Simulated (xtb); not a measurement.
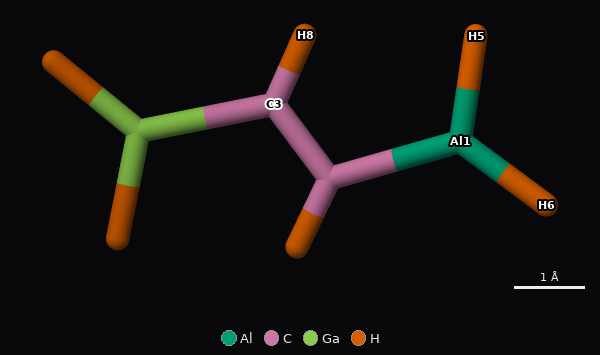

The structure (stick view, seen on its broad side; atoms are numbered from 1 in the order of the input). Sticks mark near contacts.

**Run report: C₂H₆AlGa, property calculation**

- system: C₂H₆AlGa
- method: GFN2-xTB (xtb 6.7.1 later snapshot)

The geometry comes from this level: GFN2-xTB.

Input (struc.tmol):
```
$coord
     -2.229801238013      3.831230745066      0.043142447425  al
     -0.365000600971      0.776205005690     -1.087178336758  c
      0.325505324967     -0.658040431117      0.897695498242  c
      2.235338135559     -3.849542191214      0.042896783029  ga
     -2.542664295206      4.069865360084      2.949295562703  h
     -3.380001941028      5.951087717149     -1.623917247936  h
      0.165899056481      0.094656381583     -2.978038297059  h
     -0.179599570884     -0.028648248049      2.804712616908  h
      2.635582128754     -4.209440531649     -2.911652218301  h
      3.334686308560     -5.977373807543      1.863024294485  h
$end
```

File xtb.inp:
```
$scc
   temp=1000
$end
```

Launch command:
```bash
xtb struc.tmol --etemp 1000 --input xtb.inp --gfn2 --fod | tee struc.out
```

The program's output:
```
* xtb version 6.7.1
   ID    Z sym.   atoms
    1   13 al     1
    2    6 c      2, 3
    3   31 ga     4
    4    1 h      5-10

           -------------------------------------------------
          |                Calculation Setup                |
           -------------------------------------------------

          program call               : xtb struc.tmol --etemp 1000 --input xtb.inp --gfn2 --fod
          coordinate file            : struc.tmol
          omp threads                :                     1

           -------------------------------------------------
          |                 G F N 2 - x T B                 |
           -------------------------------------------------

      * Hamiltonian:
        H0-scaling (s, p, d)           1.850000    2.230000    2.230000
        zeta-weighting                 0.500000
      * Dispersion:
        s8                             2.700000
        a1                             0.520000
        a2                             5.000000
        s9                             5.000000
      * Repulsion:
        kExp                           1.500000    1.000000
        rExp                           1.000000
      * Coulomb:
        alpha                          2.000000
        third order                    shell-resolved
        anisotropic                    true
        a3                             3.000000
        a5                             4.000000
        cn-shift                       1.200000
        cn-exp                         4.000000
        max-rad                        5.000000

          ...................................................
          :                      SETUP                      :
          :.................................................:
          :  # basis functions                  34          :
          :  # atomic orbitals                  32          :
          :  # shells                           16          :
          :  # electrons                        20          :
          :  max. iterations                   250          :
          :  Hamiltonian                  GFN2-xTB          :
          :  restarted?                      false          :
          :  GBSA solvation                  false          :
          :  PC potential                    false          :
          :  electronic temp.         1000.0000000     K    :
          :  accuracy                    1.0000000          :
          :  -> integral cutoff          0.2500000E+02      :
          :  -> integral neglect         0.1000000E-07      :
          :  -> SCF convergence          0.1000000E-05 Eh   :
          :  -> wf. convergence          0.1000000E-03 e    :
          :  Broyden damping             0.4000000          :
          :  net charge                          0          :
          :  unpaired electrons                  0          :
          ...................................................

 iter      E             dE          RMSdq      gap      omega  full diag
   1     -9.4921877 -0.949219E+01  0.211E+01    3.04       0.0  T
   2     -9.5802814 -0.880937E-01  0.140E+01    2.87       1.0  T
   3     -9.5106080  0.696734E-01  0.803E+00    3.02       1.0  T
   4     -9.6022769 -0.916689E-01  0.219E+00    2.85       1.0  T
   5     -9.6160076 -0.137307E-01  0.105E+00    2.97       1.0  T
   6     -9.6197061 -0.369851E-02  0.500E-01    2.97       1.0  T
   7     -9.6205522 -0.846104E-03  0.230E-01    2.99       1.0  T
   8     -9.6206148 -0.626194E-04  0.901E-02    2.99       1.0  T
   9     -9.6206194 -0.461009E-05  0.223E-02    2.98       1.4  T
  10     -9.6206195 -0.993936E-07  0.539E-03    2.98       5.9  T
  11     -9.6206196 -0.165820E-07  0.177E-03    2.98      17.9  T
  12     -9.6206196 -0.205792E-08  0.760E-04    2.98      41.6  T
  13     -9.6206196 -0.722499E-09  0.245E-04    2.98     129.2  T

   *** convergence criteria satisfied after 13 iterations ***

         #    Occupation            Energy/Eh            Energy/eV
      -------------------------------------------------------------
         1        2.0000           -0.6196805             -16.8624
       ...           ...                  ...                  ...
         4        2.0000           -0.5110419             -13.9062
         5        2.0000           -0.4653237             -12.6621
         6        2.0000           -0.4442267             -12.0880
         7        2.0000           -0.4326219             -11.7722
         8        2.0000           -0.4193644             -11.4115
         9        2.0000           -0.4154198             -11.3041
        10        2.0000           -0.3782847             -10.2937 (HOMO)
        11                         -0.2686033              -7.3091 (LUMO)
        12                         -0.2315657              -6.3012
        13                         -0.2046363              -5.5684
        14                         -0.2040455              -5.5524
        15                         -0.1892804              -5.1506
       ...                                ...                  ...
        32                          1.2239791              33.3062
      -------------------------------------------------------------
                  HL-Gap            0.1096815 Eh            2.9846 eV
             Fermi-level           -0.3234440 Eh           -8.8014 eV

 SCC (total)                   0 d,  0 h,  0 min,  0.004 sec
 SCC setup                      ...        0 min,  0.000 sec (  1.324%)
 Dispersion                     ...        0 min,  0.000 sec (  0.722%)
 classical contributions        ...        0 min,  0.000 sec (  0.141%)
 integral evaluation            ...        0 min,  0.001 sec ( 13.616%)
 iterations                     ...        0 min,  0.003 sec ( 59.227%)
 molecular gradient             ...        0 min,  0.001 sec ( 23.499%)
 printout                       ...        0 min,  0.000 sec (  1.223%)

         :::::::::::::::::::::::::::::::::::::::::::::::::::::
         ::                     SUMMARY                     ::
         :::::::::::::::::::::::::::::::::::::::::::::::::::::
         :: total energy              -9.510989880370 Eh    ::
         :: gradient norm              0.000826318617 Eh/a0 ::
         :: HOMO-LUMO gap              2.984584540953 eV    ::
         ::.................................................::
         :: SCC energy                -9.620623739131 Eh    ::
         :: -> isotropic ES            0.035394359605 Eh    ::
         :: -> anisotropic ES          0.004565956494 Eh    ::
         :: -> anisotropic XC         -0.004317795010 Eh    ::
         :: -> dispersion             -0.005768217745 Eh    ::
         :: repulsion energy           0.109633858761 Eh    ::
         :: add. restraining           0.000000000000 Eh    ::
         :: total charge               0.000000000000 e     ::
         :::::::::::::::::::::::::::::::::::::::::::::::::::::

           -------------------------------------------------
          |                Property Printout                |
           -------------------------------------------------

    * Orbital Energies and Occupations

         #    Occupation            Energy/Eh            Energy/eV
      -------------------------------------------------------------
         1        2.0000           -0.6196805             -16.8624
         2        2.0000           -0.5632917             -15.3279
         3        2.0000           -0.5434646             -14.7884
         4        2.0000           -0.5110419             -13.9062
         5        2.0000           -0.4653237             -12.6621
         6        2.0000           -0.4442267             -12.0880
         7        2.0000           -0.4326219             -11.7722
         8        2.0000           -0.4193644             -11.4115
         9        2.0000           -0.4154198             -11.3041
        10        2.0000           -0.3782847             -10.2937 (HOMO)
        11                         -0.2686033              -7.3091 (LUMO)
        12                         -0.2315657              -6.3012
        13                         -0.2046363              -5.5684
        14                         -0.2040455              -5.5524
        15                         -0.1892804              -5.1506
        16                         -0.1766618              -4.8072
        17                         -0.1397222              -3.8020
        18                         -0.1377210              -3.7476
        19                         -0.0961598              -2.6166
        20                         -0.0583638              -1.5882
        21                         -0.0432226              -1.1761
       ...                                ...                  ...
        32                          1.2239791              33.3062
      -------------------------------------------------------------
                  HL-Gap            0.1096815 Eh            2.9846 eV
             Fermi-level           -0.3234440 Eh           -8.8014 eV

     #   Z          covCN         q      C6AA      α(0)
     1  13          2.710     0.368    93.641    19.739
     2   6          2.788    -0.120    31.028     9.124
     3   6          2.873    -0.080    30.006     8.980
     4  31          2.690     0.149   214.959    32.879
     5   1          0.880    -0.156     8.033     4.437
     6   1          0.880    -0.143     7.377     4.252
     7   1          0.923     0.083     1.948     2.183
     8   1          0.924     0.080     1.974     2.197
     9   1          0.893    -0.099     5.538     3.683
    10   1          0.892    -0.082     4.971     3.489

 Mol. C6AA /au·bohr⁶  :       2285.596253
 Mol. C8AA /au·bohr⁸  :     123497.342826
 Mol. α(0) /au        :         90.962092

NFOD :     0.0000

 Loewdin FODpop      n(s)   n(p)   n(d)
     1      0.0000   0.000  0.000  0.000
     2      0.0000   0.000  0.000  0.000
     3      0.0000   0.000  0.000  0.000
     4      0.0000   0.000  0.000  0.000
     5      0.0000   0.000  0.000  0.000
     6      0.0000   0.000  0.000  0.000
     7      0.0000   0.000  0.000  0.000
     8      0.0000   0.000  0.000  0.000
     9      0.0000   0.000  0.000  0.000
    10      0.0000   0.000  0.000  0.000

Wiberg/Mayer (AO) data.
largest (>0.10) Wiberg bond orders for each atom

 ---------------------------------------------------------------------------
     #   Z sym  total        # sym  WBO       # sym  WBO       # sym  WBO
 ---------------------------------------------------------------------------
     1  13      3.062 --     2      0.973     6      0.897     5      0.894
                             3      0.172
     2   6      3.905 --     3      1.822     1      0.973     7      0.888
                             4      0.145
     3   6      3.949 --     2      1.822     8      0.891     4      0.869
                             1      0.172
     4  31      2.717 --     3      0.869     9      0.787    10      0.784
                             2      0.145
     5   1      0.975 --     1      0.894
     6   1      0.974 --     1      0.897
     7   1      0.993 --     2      0.888
     8   1      0.994 --     3      0.891
     9   1      0.990 --     4      0.787
    10   1      0.978 --     4      0.784
 ---------------------------------------------------------------------------

Topologies differ in total number of bonds
Writing topology from bond orders to xtbtopo.mol

molecular dipole:
                 x           y           z       tot (Debye)
 q only:       -0.123       0.218      -0.033
   full:       -0.060       0.105       0.058       0.340
molecular quadrupole (traceless):
                xx          xy          yy          xz          yz          zz
 q only:        1.572       4.274      -3.138       0.694      -0.957       1.565
  q+dip:       -0.211       2.348      -2.733       0.751      -1.550       2.945
   full:        5.955       9.004      -4.230       0.893      -0.187      -1.725

 cube_pthr     :   0.050
 cube_step     :   0.400
 cube_boundoffset     :   3.000
 non-zero P (%):   0.000   nmat:       0
 Grid Boundaries (x y z) :
   6.3346863085600003        8.9510877171490009        5.9492955627030000
  -6.3800019410280004       -8.9773738075429996       -5.9780382970589994
 Total # of points       43200
 writing fod.cub
 N    (numint) :  0.000
cpu  time for cube

           -------------------------------------------------
          | TOTAL ENERGY               -9.510989880370 Eh   |
          | GRADIENT NORM               0.000826318617 Eh/α |
          | HOMO-LUMO GAP               2.984584540953 eV   |
           -------------------------------------------------

------------------------------------------------------------------------
------------------------------------------------------------------------
 total:
 *  cpu-time:     0 d,  0 h,  0 min,  0.027 sec
 * ratio c/w:     0.999 speedup
 SCF:
 *  cpu-time:     0 d,  0 h,  0 min,  0.004 sec
 * ratio c/w:     0.998 speedup
```

File fod:
```
0.00000002
    0.00000003
    0.00000003
    0.00000002
    0.00000000
    0.00000000
    0.00000000
    0.00000000
    0.00000000
    0.00000000
```

Standard error:
```
normal termination of xtb
```

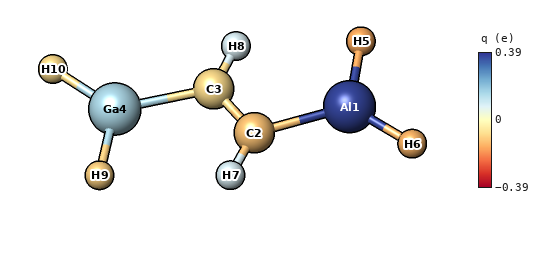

Mulliken charges, as the colour of each atom (ball-and-stick view, seen at a tilt; atoms are numbered from 1 in the order of the input). By element: Al +0.37, C −0.12 to −0.08, Ga +0.15 and H −0.16 to +0.08 e.

Key numbers:

| quantity | value |
| --- | --- |
| outcome | converged |
| electrons treated | 20 |
| total energy | −9.510990 hartree |
| dispersion energy | −0.005768 hartree |
| basis functions | 34 |
| HOMO | −10.29 eV |
| LUMO | −7.31 eV |
| dipole moment | 0.34 D |
| hardware | 1 thread of Arm Neoverse V2, 24 GiB of memory available, shared host |
| peak memory | 0.076 GiB |

Settings chosen away from the usual ones: method = gfn2-xtb; task = fod; x = {"etemp": 1000}.
